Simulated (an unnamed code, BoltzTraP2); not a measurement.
# Strain and the band edges of Cu3SeBr (invented, started as antiperovskite)

Aim: how do the band edges of Cu3SeBr (invented, started as antiperovskite) move and split under small strains? The cell was relaxed beforehand at this level; its volume lies 44.7 % under that of the starting entry.

Method: DFT LDA, scalar-relativistic, plane waves, PAW, in the unnamed code.

**1. Starting point**

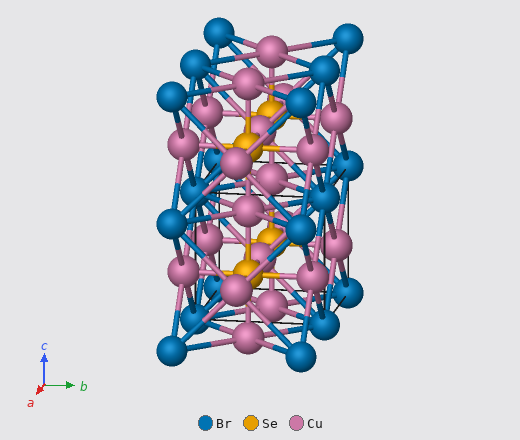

The starting structure, seen slightly off an axis (bromine blue, selenium orange, copper pink). 2×1×2 cells are drawn. Some periodic images of atoms are drawn too.

**2. Tight relaxation**

The runs that follow take small differences, which need a base closer to rest than an ordinary relaxation gives.

input.yaml reads:

```yaml
crystal:
  lattice:
    - [4.515062427, 0.0, 0.0]
    - [0.0, 4.515062427, 0.0]
    - [0.0, 0.0, 4.515062427]
  atoms:
    - { symbol: Br, position: [0.0, 0.0, 0.0] }
    - { symbol: Se, position: [0.5, 0.5, 0.5] }
    - { symbol: Cu, position: [0.5, 0.5, 0.0] }
    - { symbol: Cu, position: [0.5, 0.0, 0.5] }
    - { symbol: Cu, position: [0.0, 0.5, 0.5] }
kpoints:
  mp_grid: { grid: [6, 6, 6] }
hamiltonian:
  xc: lda
scf:
  occupations: { method: fixed }
output:
  forces: true
  stress: true
  eigenvalues: true
relax:
  adjacent_minimum: "off"
  f_tol: 0.001
  max_steps: 60
  cell: { stress_tol: 0.01 }
```

Command:

```
> dft run input.yaml --threads 4 --pin off --max-ram 9216MiB --backend cpu --events-out ev --progress --plain --runs-dir out
```

Numbers of over 12 decimals in the logs are rounded to 6 here.

The program printed:

```text
Engine: dft, x86_64-unknown-linux-gnu
Pseudopotentials: kind: paw
Pseudopotential: Br, paw, valence charge 7, recommended cutoff 420 eV (normal), Br.paw
Pseudopotential: Se, paw, valence charge 16, recommended cutoff 420 eV (normal), Se.paw
Pseudopotential: Cu, paw, valence charge 19, recommended cutoff 420 eV (normal), Cu.paw
Functional definition: SPW92
  exchange = slater_x
[...]
cell:  # Å, volume = 92.0431 Å³
    - [4.515062427, 0.0, 0.0]
    - [0.0, 4.515062427, 0.0]
    - [0.0, 0.0, 4.515062427]
  atoms:
    - { symbol: Br, position: [0.0, 0.0, 0.0] }
    - { symbol: Se, position: [0.5, 0.5, 0.5] }
    - { symbol: Cu, position: [0.5, 0.5, 0.0] }
    - { symbol: Cu, position: [0.5, 0.0, 0.5] }
    - { symbol: Cu, position: [0.0, 0.5, 0.5] }
[key lines of the parts left out:]
SCF converged after 7 iterations
Free energy (F): -27743.093142 eV
Fermi energy:    9.469454 eV
P = ⅓ Tr σ = 0.0022 GPa (0.022 kbar)
```

Wall time 1.3 s (4 threads of AMD EPYC 9R45, shared host); peak memory 0.5 GiB; 4.3 s of CPU time.

Little changed from the start: no atom moved by 0.005 Å and no cell edge by 0.1 %.

Numbers from this step:

```yaml
free_energy: -27743.0931 eV
pressure: 0.002249 GPa
energy_per_atom: -5548.6186 eV
volume_per_atom: 18.41 Å³
vbm_k: 0, -0.5, -0.5
cbm_k: 0, -0.5, -0.5
gap_on_the_ground_state_mesh: 1.057 eV
direct_gap_on_the_ground_state_mesh: 1.057 eV
```

**3. Effective masses**

The curvature is taken from levels at small steps around each extremum, in 13 directions and at two step lengths.

input.yaml, the sections that differ from step 2:

```yaml
scf:
  occupations: { method: gaussian, width: 0.01 }
  n_extra_bands: 11
output:
  eigenvalues: true
  eigenstates:
    kpoints:
      - [0.0, -0.5, -0.5]
      - [0.005748756, -0.5, -0.5]
      - [0.0, -0.494251244, -0.5]
      - [0.0, -0.5, -0.494251244]
      - [0.004064984, -0.495935016, -0.5]
      - [0.004064984, -0.504064984, -0.5]
      - [0.004064984, -0.5, -0.495935016]
      - [0.004064984, -0.5, -0.504064984]
      [... 151 more points cut here ...]
checkpoint:
  read: start.run
  write: ck
  compress: false
  write_wavefunctions: false
  write_every: 100000
# crystal, kpoints, hamiltonian: as in step 2
# relax: removed
```

The program printed:

```text
[...]
Crystal: 5 atoms, lattice volume = 92.043 Å³
Basis set: ecut = 420 eV, 1791 PW (Γ)
Bands: 51, of which v1, the nominal top of the filled ones, is band 40 counted from 1 (39 counted from 0)
Symmetry: 48 space group operations
[...]
k-points: 20 of 216
[...]
--- Band table (eV; the first three rows and the last of 20) ---
  k-point 0: bands = [... 36 lower, 7.8635, 7.8635, 7.8635, 8.0563, 10.8036, 11.0470, 11.0470, 17.3456, ... 7 higher]
  k-point 1: bands = [... 36 lower, 8.0236, 8.0313, 8.0313, 8.0833, 11.1422, 11.3015, 11.7765, 16.0184, ... 7 higher]
  k-point 2: bands = [... 36 lower, 8.0496, 8.3131, 8.3131, 8.3609, 11.4037, 12.1779, 13.7338, 14.5497, ... 7 higher]
  k-point 19: bands = [... 36 lower, 7.9453, 8.7731, 8.7731, 8.7731, 13.8511, 13.8511, 13.8511, 16.3432, ... 7 higher]
[key lines of the parts left out:]
SCF converged after 3 iterations
Free energy (F): -27743.093142 eV
Fermi energy:    9.998037 eV
```

Elapsed: 2.8 s, on 4 threads; peak memory 0.66 GiB.

This step gave:

* gap: 1.057 eV
* least direct gap at the extrema: 1.057 eV

Principal masses from central differences at 0.008 and 0.03 1/Å; none where several bands meet, where no mass tensor could be fitted or where the gap at the point is too small for a parabola. Band extrema:

```tsv
band	point	k1	k2	k3	valleys in the zone	degeneracy	E - E_VBM (eV)	direct gap there (eV)	m1 (m_e)	m2 (m_e)	m3 (m_e)	DOS mass of one valley (m_e)	conductivity mass (m_e)	non-parabolicity (1/eV)
conduction	M	0	-0.5	-0.5	3	1	1.057	1.057	0.151	0.491	0.491	0.331	0.281	-
conduction	Γ	0	0	0	1	1	1.334	2.747	0.285	0.285	0.285	0.285	0.285	-
valence	M	0	-0.5	-0.5	3	2	0	1.057	-	-	-	-	-	-
```

The refined gap is 1.057 eV, within a few meV of the value on the ground-state mesh.

**4. Strained cell: uniform, +0.5 %**

Uniform scaling of the cell gives the volume potentials and the stiffness against it.

The cell differs from the one that the last finished run ended in (a 4.515 → 4.538 Å, b 4.515 → 4.538 Å, c 4.515 → 4.538 Å).

input.yaml reads:

```yaml
crystal:
  lattice:
    - [4.5376377391, 0.0, 0.0]
    - [0.0, 4.5376377391, 0.0]
    - [0.0, 0.0, 4.5376377391]
  atoms:
    - { symbol: Br, position: [0.0, 0.0, 0.0] }
    - { symbol: Se, position: [0.5, 0.5, 0.5] }
    - { symbol: Cu, position: [0.5, 0.5, 0.0] }
    - { symbol: Cu, position: [0.5, 0.0, 0.5] }
    - { symbol: Cu, position: [0.0, 0.5, 0.5] }
kpoints:
  mp_grid: { grid: [6, 6, 6] }
hamiltonian:
  xc: lda
scf:
  occupations: { method: gaussian, width: 0.01 }
  n_extra_bands: 8
output:
  forces: true
  stress: true
  eigenvalues: true
  eigenstates:
    kpoints:
      - [0.0, 0.5, 0.5]
      - [0.5, 0.0, 0.5]
      - [0.5, 0.5, 0.0]
      - [0.0, 0.0, 0.0]
      - [0.0, 0.5, 0.5]
      - [0.5, 0.0, 0.5]
      - [0.5, 0.5, 0.0]
  write_potential: true
  volumetric_format: npy
```

The program printed:

```text
[...]
Crystal: 5 atoms, lattice volume = 93.431 Å³
Basis set: ecut = 420 eV, 1839 PW (Γ)
Bands: 48, of which v1, the nominal top of the filled ones, is band 40 counted from 1 (39 counted from 0)
Symmetry: 48 space group operations
[...]
k-points: 20 of 216
[...]
k-point 0: bands = [... 36 lower, 7.6625, 7.6625, 7.6625, 7.8504, 10.4996, 10.8029, 10.8029, 17.0820, ... 4 higher]
  k-point 1: bands = [... 36 lower, 7.8187, 7.8221, 7.8221, 7.8688, 10.8962, 11.0106, 11.5086, 15.7700, ... 4 higher]
  k-point 2: bands = [... 36 lower, 7.8425, 8.0976, 8.0976, 8.1382, 11.1510, 11.8769, 13.4442, 14.3221, ... 4 higher]
  k-point 19: bands = [... 36 lower, 7.7423, 8.5518, 8.5518, 8.5518, 13.5882, 13.5882, 13.5882, 16.0208, ... 4 higher]
[key lines of the parts left out:]
SCF converged after 9 iterations
Free energy (F): -27743.088194 eV
Fermi energy:    9.751412 eV
P = ⅓ Tr σ = -1.1322 GPa (-11.322 kbar)
```

The job ended after 0.88 s (4 threads; peak memory 0.49 GiB; 2.9 s of CPU time).

From the run's Fermi level; bands 1 to 40 are filled. Levels at the listed points:

```tsv
k1	k2	k3	band 38 (eV)	band 39 (eV)	band 40 (eV)	band 41 (eV)	band 42 (eV)	band 43 (eV)
0	0.5	0.5	-1.246	-0.5247	-0.5247	0.5246	0.8745	3.941
0.5	0	0.5	-1.246	-0.5247	-0.5247	0.5246	0.8745	3.941
0.5	0.5	0	-1.246	-0.5247	-0.5247	0.5246	0.8745	3.941
0	0	0	-2.089	-2.089	-1.901	0.7482	1.052	1.052
0	0.5	0.5	-1.246	-0.5247	-0.5247	0.5246	0.8745	3.941
0.5	0	0.5	-1.246	-0.5247	-0.5247	0.5246	0.8745	3.941
0.5	0.5	0	-1.246	-0.5247	-0.5247	0.5246	0.8745	3.941
```

The pressure is -1.13 GPa.

The run ends at a pressure of -1.13 GPa.

**5. Strained cell: uniform, -0.5 %**

The same strain reversed: the difference of the two runs gives the linear term.

The cell differs from the one that the last finished run ended in (a 4.538 → 4.492 Å, b 4.538 → 4.492 Å, c 4.538 → 4.492 Å).

Edit input.yaml of step 4 so:

```diff
@@ -2,5 +2,5 @@
   lattice:
-    - [4.5376377391, 0.0, 0.0]
-    - [0.0, 4.5376377391, 0.0]
-    - [0.0, 0.0, 4.5376377391]
+    - [4.4924871149, 0.0, 0.0]
+    - [0.0, 4.4924871149, 0.0]
+    - [0.0, 0.0, 4.4924871149]
   atoms:
```

The program printed:

```text
[...]
Crystal: 5 atoms, lattice volume = 90.669 Å³
Basis set: ecut = 420 eV, 1791 PW (Γ)
Bands: 48, of which v1, the nominal top of the filled ones, is band 40 counted from 1 (39 counted from 0)
Symmetry: 48 space group operations
[...]
k-points: 20 of 216
[...]
k-point 0: bands = [... 36 lower, 8.0683, 8.0683, 8.0683, 8.2660, 11.1146, 11.2959, 11.2959, 17.6141, ... 4 higher]
  k-point 1: bands = [... 36 lower, 8.2324, 8.2448, 8.2448, 8.3022, 11.3928, 11.5957, 12.0529, 16.2717, ... 4 higher]
  k-point 2: bands = [... 36 lower, 8.2607, 8.5329, 8.5329, 8.5883, 11.6611, 12.4847, 14.0295, 14.7820, ... 4 higher]
  k-point 19: bands = [... 36 lower, 8.1520, 8.9989, 8.9989, 8.9989, 14.1197, 14.1197, 14.1197, 16.6715, ... 4 higher]
[key lines of the parts left out:]
SCF converged after 9 iterations
Free energy (F): -27743.087951 eV
Fermi energy:    10.249745 eV
P = ⅓ Tr σ = 1.2286 GPa (12.286 kbar)
```

Elapsed: 0.92 s, on 4 threads; peak memory 0.49 GiB; 3 s of CPU time.

From the run's Fermi level; bands 1 to 40 are filled. Levels at the listed points:

```tsv
k1	k2	k3	band 38 (eV)	band 39 (eV)	band 40 (eV)	band 41 (eV)	band 42 (eV)	band 43 (eV)
0	0.5	0.5	-1.29	-0.5324	-0.5324	0.5324	0.7811	3.893
0.5	0	0.5	-1.29	-0.5324	-0.5324	0.5324	0.7811	3.893
0.5	0.5	0	-1.29	-0.5324	-0.5324	0.5324	0.7811	3.893
0	0	0	-2.182	-2.182	-1.984	0.8648	1.046	1.046
0	0.5	0.5	-1.29	-0.5324	-0.5324	0.5324	0.7811	3.893
0.5	0	0.5	-1.29	-0.5324	-0.5324	0.5324	0.7811	3.893
0.5	0.5	0	-1.29	-0.5324	-0.5324	0.5324	0.7811	3.893
```

The pressure is 1.23 GPa.

The run ends at a pressure of 1.23 GPa.

**6. Strained cell: along z, +0.5 %**

A stretch along z lowers the symmetry: it can split degenerate edges and shift valleys on the z axis against those on x and y.

The cell differs from the one that the last finished run ended in (a 4.492 → 4.515 Å, b 4.492 → 4.515 Å, c 4.492 → 4.538 Å).

Edit input.yaml of step 5 so:

```diff
@@ -2,5 +2,5 @@
   lattice:
-    - [4.4924871149, 0.0, 0.0]
-    - [0.0, 4.4924871149, 0.0]
-    - [0.0, 0.0, 4.4924871149]
+    - [4.515062427, 0.0, 0.0]
+    - [0.0, 4.515062427, 0.0]
+    - [0.0, 0.0, 4.5376377391]
   atoms:
```

The program printed:

```text
[...]
Crystal: 5 atoms, lattice volume = 92.503 Å³
Basis set: ecut = 420 eV, 1823 PW (Γ)
Bands: 48, of which v1, the nominal top of the filled ones, is band 40 counted from 1 (39 counted from 0)
Symmetry: 16 space group operations
[...]
k-points: 40 of 216
[...]
k-point 0: bands = [... 36 lower, 7.7872, 7.8010, 7.8010, 7.9874, 10.7011, 10.9452, 10.9862, 17.2432, ... 4 higher]
  k-point 1: bands = [... 36 lower, 7.9543, 7.9545, 7.9545, 8.0056, 11.0795, 11.2055, 11.6523, 15.9308, ... 4 higher]
  k-point 2: bands = [... 36 lower, 7.9847, 8.2296, 8.2296, 8.2821, 11.3347, 12.0737, 13.5931, 14.4830, ... 4 higher]
  k-point 39: bands = [... 36 lower, 7.8841, 8.6988, 8.6988, 8.6995, 13.7247, 13.7819, 13.7819, 16.1737, ... 4 higher]
[key lines of the parts left out:]
SCF converged after 10 iterations
Free energy (F): -27743.092114 eV
Fermi energy:    9.910922 eV
P = ⅓ Tr σ = -0.3822 GPa (-3.822 kbar)
```

Elapsed: 1.4 s, on 4 threads; peak memory 0.52 GiB.

From the run's Fermi level; bands 1 to 40 are filled. Levels at the listed points:

```tsv
k1	k2	k3	band 38 (eV)	band 39 (eV)	band 40 (eV)	band 41 (eV)	band 42 (eV)	band 43 (eV)
0	0.5	0.5	-1.251	-0.5304	-0.5057	0.545	0.8601	3.941
0.5	0	0.5	-1.251	-0.5304	-0.5057	0.545	0.8601	3.941
0.5	0.5	0	-1.264	-0.5326	-0.5326	0.5056	0.8244	3.903
0	0	0	-2.11	-2.11	-1.923	0.7902	1.034	1.075
0	0.5	0.5	-1.251	-0.5304	-0.5057	0.545	0.8601	3.941
0.5	0	0.5	-1.251	-0.5304	-0.5057	0.545	0.8601	3.941
0.5	0.5	0	-1.264	-0.5326	-0.5326	0.5056	0.8244	3.903
```

At this level the gap is 1.01 eV on the k-mesh of the self-consistent run, which can miss the band edges.

**7. Strained cell: along z, -0.5 %**

The opposite sign, so that central differences cancel the even orders.

The cell differs from the one that the last finished run ended in (c 4.538 → 4.492 Å).

Edit input.yaml of step 6 so:

```diff
@@ -4,3 +4,3 @@
     - [0.0, 4.515062427, 0.0]
-    - [0.0, 0.0, 4.5376377391]
+    - [0.0, 0.0, 4.4924871149]
   atoms:
```

The program printed:

```text
[...]
Crystal: 5 atoms, lattice volume = 91.583 Å³
Basis set: ecut = 420 eV, 1791 PW (Γ)
Bands: 48, of which v1, the nominal top of the filled ones, is band 40 counted from 1 (39 counted from 0)
Symmetry: 16 space group operations
[...]
k-points: 40 of 216
[...]
k-point 0: bands = [... 36 lower, 7.9274, 7.9274, 7.9406, 8.1261, 10.9062, 11.1084, 11.1518, 17.4277, ... 4 higher]
  k-point 1: bands = [... 36 lower, 8.0940, 8.1093, 8.1093, 8.1619, 11.2053, 11.3986, 11.9028, 16.1073, ... 4 higher]
  k-point 2: bands = [... 36 lower, 8.1155, 8.3975, 8.3975, 8.4406, 11.4733, 12.2831, 13.8761, 14.6175, ... 4 higher]
  k-point 39: bands = [... 36 lower, 8.0174, 8.8478, 8.8484, 8.8484, 13.9207, 13.9207, 13.9786, 16.4212, ... 4 higher]
[key lines of the parts left out:]
SCF converged after 9 iterations
Free energy (F): -27743.092063 eV
Fermi energy:    10.079716 eV
P = ⅓ Tr σ = 0.4041 GPa (4.041 kbar)
```

It took 1.4 s on 4 threads; peak memory 0.53 GiB.

From the run's Fermi level; bands 1 to 40 are filled. Levels at the listed points:

```tsv
k1	k2	k3	band 38 (eV)	band 39 (eV)	band 40 (eV)	band 41 (eV)	band 42 (eV)	band 43 (eV)
0	0.5	0.5	-1.278	-0.5455	-0.5206	0.5182	0.8023	3.895
0.5	0	0.5	-1.278	-0.5455	-0.5206	0.5182	0.8023	3.895
0.5	0.5	0	-1.264	-0.5182	-0.5182	0.559	0.8386	3.939
0	0	0	-2.152	-2.139	-1.954	0.8265	1.029	1.072
0	0.5	0.5	-1.278	-0.5455	-0.5206	0.5182	0.8023	3.895
0.5	0	0.5	-1.278	-0.5455	-0.5206	0.5182	0.8023	3.895
0.5	0.5	0	-1.264	-0.5182	-0.5182	0.559	0.8386	3.939
```

The run ends at a pressure of 0.40 GPa.

**8. Strained cell: shear along [111], +0.5 %**

A shear along [111] gives the trigonal potential and C44.

The cell differs from the one that the last finished run ended in (c 4.492 → 4.515 Å, α 90.0 → 89.4°, β 90.0 → 89.4°, γ 90.0 → 89.4°).

Edit input.yaml of step 7 so:

```diff
@@ -2,5 +2,5 @@
   lattice:
-    - [4.515062427, 0.0, 0.0]
-    - [0.0, 4.515062427, 0.0]
-    - [0.0, 0.0, 4.4924871149]
+    - [4.515062427, 0.0225753121, 0.0225753121]
+    - [0.0225753121, 4.515062427, 0.0225753121]
+    - [0.0225753121, 0.0225753121, 4.515062427]
   atoms:
```

The program printed:

```text
[...]
Crystal: 5 atoms, lattice volume = 92.036 Å³
Basis set: ecut = 420 eV, 1803 PW (Γ)
Bands: 48, of which v1, the nominal top of the filled ones, is band 40 counted from 1 (39 counted from 0)
Symmetry: 12 space group operations
[...]
k-points: 32 of 216
[...]
k-point 0: bands = [... 36 lower, 7.8632, 7.8632, 7.8664, 8.0575, 10.8041, 11.0491, 11.0491, 17.2813, ... 4 higher]
  k-point 1: bands = [... 36 lower, 8.0232, 8.0248, 8.0367, 8.0892, 11.1444, 11.3024, 11.7779, 16.0067, ... 4 higher]
  k-point 2: bands = [... 36 lower, 8.0538, 8.3092, 8.3125, 8.3679, 11.4064, 12.1781, 13.7344, 14.5510, ... 4 higher]
  k-point 31: bands = [... 36 lower, 7.9572, 8.7339, 8.7944, 8.7944, 13.7514, 13.9031, 13.9031, 16.2784, ... 4 higher]
[key lines of the parts left out:]
SCF converged after 9 iterations
Free energy (F): -27743.093352 eV
Fermi energy:    10.000621 eV
P = ⅓ Tr σ = 0.0048 GPa (0.048 kbar)
```

Wall time 1.2 s (4 threads); peak memory 0.51 GiB; 4.2 s of CPU time.

(Part 1 of 2 ends here.)

[Launcher and loader lines and one remark on files are left out of these logs.]

[Logs are printed without paths, hosts, clocks, repeated set-up lines and the standing remarks that a program may print on its own settings, such as how far it seeks lower states.]

[Hosts, paths, dates, database ids (printed as entryN), source tags and the programs' standing remarks are cut or masked in the printed files.]
